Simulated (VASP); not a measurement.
# A VASP study of BaY2 (PBE): structure first, properties next, part 5 of 5

What structure does BaY2 take at this level, and what are its properties? The cell is generated by rule, not measured, and may not be a known phase.

VASP 6.6.1; PBE; plane waves and PAW (Ba_sv, Y_sv); invented cell.

So far. Step 15 (Volume scan with PBE, volume scale 1.06): The pressure falls from -0.59 to -0.85 GPa. The parabola predicted -0.85 GPa, which holds within 0.01 GPa. The relaxed cell has a = 5.795, c = 3.985 Å (conventional setting).

**17. Fit for PBE**

This step: Birch-Murnaghan fit, PBE; plane waves and PAW; invented cell (VASP 6.6.1).

This step runs nothing: it gathers the runs above.

Numbers from this step:

```
pressure derivative of the bulk modulus : 3.535
r.m.s. error of the fit                 : 1.06e-6 eV/atom
minimum inside the sampled range        : yes
bulk modulus                            : 16.02 GPa
equilibrium volume of the fit           : 44.61 Å³/atom
```

Table of energy above the fitted minimum by volume:

```
volume (Å³/atom)  energy above the fitted minimum (eV/atom)
           41.93                                    0.00883
           42.83                                    0.00381
           43.72                                     9.2e-4
           44.61                                     4.2e-7
           45.50                                     8.6e-4
           46.39                                    0.00335
           47.29                                    0.00734
```

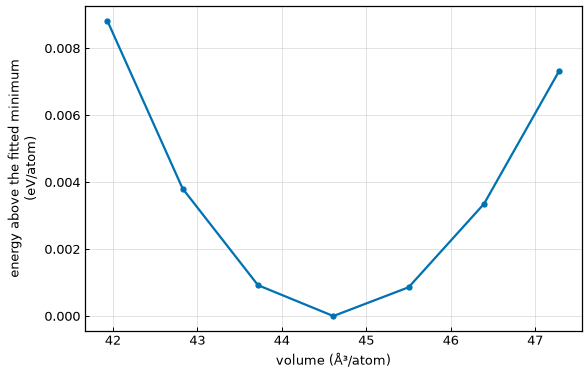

Energy above the fitted minimum, plotted against volume.

The fitted volume lies +0.01 % from the relaxed one.

**18. Ionic relaxation at fixed cell (PBE), changed input**

This step: PBE; plane waves and PAW (Ba_sv, Y_sv); invented cell (VASP 6.6.1).

This run is made with a changed input; what comes of it follows.

Input file INCAR:

```
SYSTEM = BaY2
PREC = Accurate
ENCUT = 30
EDIFF = 1E-06
NELM = 81
ISMEAR = 1
SIGMA = 0.2
LREAL = .FALSE.
ALGO = Normal
GGA = PE
NBANDS = 22
LORBIT = 11
LWAVE = .FALSE.
LCHARG = .FALSE.
IBRION = 2
NSW = 30
ISIF = 2
EDIFFG = -0.01
```

Input file POSCAR:

```
BaY2
1.0
    5.7953314175      0.0000000000      0.0000000000
    0.0000000000      5.7953314175      0.0000000000
    0.0000000000      0.0000000000      3.9847444736
Ba Y
1 2
Direct
    0.5000000000      0.5000000000      0.0000000000
    0.5000000000      0.0000000000      0.5000000000
    0.0000000000      0.5000000000      0.5000000000
```

Input file KPOINTS:

```
Automatic mesh
0
Gamma
4 4 6
0 0 0
```

PAW data sets: Ba_sv and Y_sv (PBE family, release 64).

Command:

```sh
$ mpirun -np 1 vasp_std
```

The log of the run:

```text
[... set-up lines as in an earlier step ...]
 entering main loop
       N       E                     dE             d eps       ncg     rms          rms(c)
DAV:   1    -0.762530574685E+02   -0.76253E+02   -0.22533E+03  1380   0.239E+02
DAV:   2    -0.984858114568E+02   -0.22233E+02   -0.21315E+02  1164   0.549E+01
DAV:   3    -0.987096110296E+02   -0.22380E+00   -0.22224E+00  1208   0.504E+00
DAV:   4    -0.987099940220E+02   -0.38299E-03   -0.38293E-03  1134   0.126E-01
DAV:   5    -0.987099963070E+02   -0.22850E-05   -0.22848E-05  1042   0.543E-03    0.217E+02
DAV:   6     0.162182960779E+02    0.11493E+03   -0.15771E+01  1134   0.269E+01    0.135E+02
DAV:   7     0.691937718900E+02    0.52975E+02   -0.26698E+01  1154   0.261E+01    0.286E+01
DAV:   8     0.695665928525E+02    0.37282E+00   -0.14230E+00  1150   0.350E+00    0.207E+01
DAV:   9     0.701851471919E+02    0.61855E+00   -0.33178E-01  1190   0.212E+00    0.831E+00
DAV:  10     0.703111383922E+02    0.12599E+00   -0.53704E-01  1146   0.259E+00    0.800E+00
DAV:  11     0.703877279298E+02    0.76590E-01   -0.22008E-01  1116   0.133E+00    0.977E-01
DAV:  12     0.703886430089E+02    0.91508E-03   -0.17490E-03  1186   0.114E-01    0.469E-01
DAV:  13     0.703889043241E+02    0.26132E-03   -0.22191E-04  1180   0.452E-02    0.142E-01
DAV:  14     0.703889396108E+02    0.35287E-04   -0.66274E-05  1178   0.270E-02    0.534E-02
DAV:  15     0.703889412239E+02    0.16131E-05   -0.52838E-06  1030   0.632E-03    0.613E-03
DAV:  16     0.703889412674E+02    0.43459E-07   -0.22801E-07   612   0.150E-03
   1 F= 0.70388941E+02 E0= 0.70389305E+02  d E =0.703889E+02
 curvature:   0.00 expect dE= 0.000E+00 dE for cont linesearch  0.000E+00
 trial: gam= 0.00000 g(F)=  0.000E+00 g(S)=  0.000E+00 ort = 0.000E+00 (trialstep = 0.100E+01)
 search vector abs. value=  0.100E-09
 reached required accuracy - stopping structural energy minimisation
```

It took 3.6 s on 1 MPI rank of AMD EPYC 7R43, shared host; peak memory 0.07 GiB.

OUTCAR, selected parts (step 18):

```text
   ENCUT  =   30.0 eV   2.20 Ry    1.48 a.u.   2.59  2.59  1.78*2*pi/ulx,y,z

   NELECT =      32.0000    total number of electrons

 E-fermi :   6.2431

 k-point     1 :       0.0000    0.0000    0.0000
  band No.  band energies     occupation
    ...
     13       3.3569      2.00000
     14       4.5606      2.00000
     15       4.6582      2.00000
     16       5.3065      2.00000
     17       5.8537      2.01890
     18       6.7976     -0.00063
     19       6.7976     -0.00063
     20       8.2146     -0.00000
     21       9.9017     -0.00000
     22       9.9017     -0.00000

  Total     -389.1820607   -389.1820607   -391.3574595      0.0000000      0.0000000      0.0000000
  in kB    -4659.1464814  -4659.1464814  -4685.1895675      0.0000000      0.0000000      0.0000000
  external PRESSURE =   -4667.8275101 kB  Pullay stress =       0.0000000 kB

 POSITION                                       TOTAL-FORCE (eV/Angst)
 -----------------------------------------------------------------------------------
      2.89767      2.89767      0.00000         0.000000      0.000000      0.000000
      2.89767      0.00000      1.99237         0.000000      0.000000      0.000000
      0.00000      2.89767      1.99237         0.000000      0.000000      0.000000
 -----------------------------------------------------------------------------------
    total drift:                                0.000000      0.000000      0.000000

  FREE ENERGIE OF THE ION-ELECTRON SYSTEM (eV)
  ---------------------------------------------------
  free  energy   TOTEN  =        70.3889412674 eV

  energy  without entropy=       70.3900338466  energy(sigma->0) =       70.38930546

[... 6 parts as in an earlier step ...]

[... 11 further parts left out ...]
```

CONTCAR:

```
BaY2
   1.00000000000000
     5.7953314174999999    0.0000000000000000    0.0000000000000000
     0.0000000000000000    5.7953314174999999    0.0000000000000000
     0.0000000000000000    0.0000000000000000    3.9847444736000002
  Ba              Y
     1     2
Direct
     0.5000000000000000    0.5000000000000000    0.0000000000000000
     0.5000000000000000    0.0000000000000000    0.5000000000000000
     0.0000000000000000    0.5000000000000000    0.5000000000000000
```

The run converged, but on settings that are not sound, so its numbers are not to be trusted.

Against the sound run on this cell (volume scan with PBE) the energy at zero smearing moves by +27490.4 meV an atom and the pressure by -466.78 GPa.

The fault in the input: cutoff typed in rydberg (ENCUT = 30). ENCUT is in eV: 1 Ry is 13.6 eV.

**19. Outcome**

```
relaxed volume                            : 44.61 Å³/atom
relaxed conventional cell a, b, c         : 5.795, 5.795, 3.985 Å
space group after relaxing, within 0.02 Å : P4/mmm (No. 123)
band gap                                  : none, a metal
DOS at the Fermi level                    : 4.46 states/eV/cell
largest field gradient Vzz                : 16.55 V/Å² on Y2
bulk modulus from the fit                 : 16.0 GPa
volume from the fit                       : 44.6 Å³/atom
```

In words: With PBE, BaY2 relaxes to 44.61 Å³/atom in space group P4/mmm (held by the symmetry of the run), comes out as a metal and has a bulk modulus of 16.0 GPa. Bands along the symmetry lines (PBE): Of the bands kept, 3 cross the Fermi level on this path. Spin-orbit coupling is left out, and with elements this heavy it would split and shift bands near the Fermi level. The k-sampling is coarse for a metal, so the Fermi level, pressures and the shape of the cell carry errors. No search among competing phases was made. All values are for a static lattice at zero temperature.

[Lines on the potential files, build, host, timing and source positions are cut from VASP's logs without a mark.]

[Logs are printed without paths, hosts, clocks, repeated set-up lines and the standing remarks that a program may print on its own settings, such as how far it seeks lower states.]

[Hosts, paths, dates, database ids (printed as entryN), source tags and the programs' standing remarks are cut or masked in the printed files.]

[A measured line is paired with the nearest computed mode of its activity, which favours agreement.]

[In band tables of VASP the shares of atoms and orbitals are scaled to a sum of 1 inside the atoms' spheres.]
